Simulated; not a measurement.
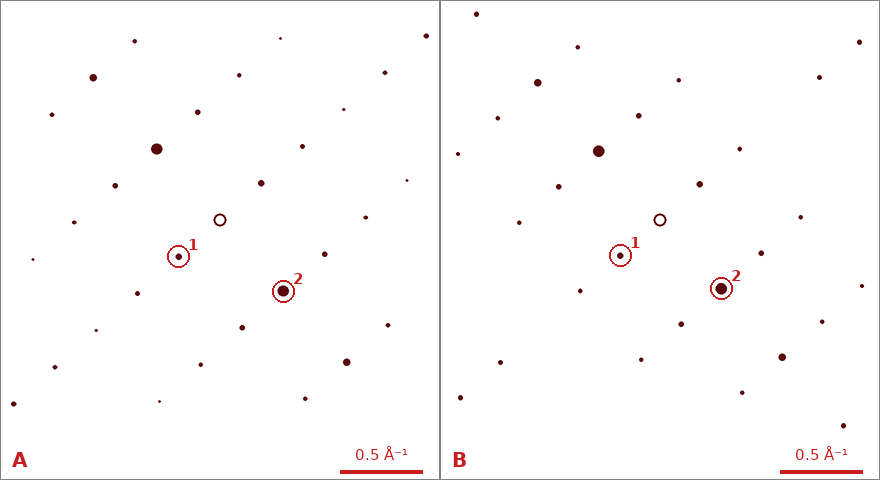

Kinematic electron diffraction patterns (200 kV, B = 0.5 Å², same scale) along [110] of the run's own cell, for the start and the end of one relaxation of Hf3S2 with the program, DFT PBE, scalar-relativistic, plane waves, PAW. k mesh 12×12×12. The start is a generated model structure, and the relaxation ends in the nearest stationary point of its symmetry, not necessarily the ground state. Spot 1 is 0 0 -1 and spot 2 is -1 1 0 in both.

Start structure:

```
CELL_PARAMETERS angstrom
1.77260 1.02341 8.56083
-1.77260 1.02341 8.56083
0.00000 -2.04683 8.56083
ATOMIC_POSITIONS crystal
Hf 0.00000 0.00000 0.00000
Hf 0.21307 0.21307 0.21307
Hf 0.78693 0.78693 0.78693
S 0.39400 0.39400 0.39400
S 0.60600 0.60600 0.60600
```

Which pattern belongs to the start structure, and which to the relaxed one?

Answer. B is the start: its cell gives d(1) = 3.049 Å, d(2) = 1.773 Å and an angle of 90.0°. A is the relaxed structure, with d(1) = 2.948 Å (-3.3 %), d(2) = 1.712 Å (-3.4 %) and 90.0°.

What did the relaxation do to the structure and the energy?

Answer. The volume changed by +0.4 % to 18.71 Å³ an atom; with the mean shift removed, the atoms moved by up to 0.11 Å relative to the cell; the space group stayed R-3m (No. 166); the free energy fell by 5.2 meV an atom. Relaxed cell: a = 9.431 Å, b = 9.431 Å, c = 9.431 Å, α = 20.91°, β = 20.91°, γ = 20.91°.

Timing: the PBE cell relaxation behind this (5 atoms in its input) took 7.8 min of wall time on one thread of Intel Xeon 6975P-C (Granite Rapids), with a peak memory of 0.94 GiB. The command was `dft run input.yaml --threads 1 --pin off --max-ram 2560MiB --backend cpu --events-out ev --progress --plain --runs-dir out`. The host was shared, so the time is rough. The program was a development build.
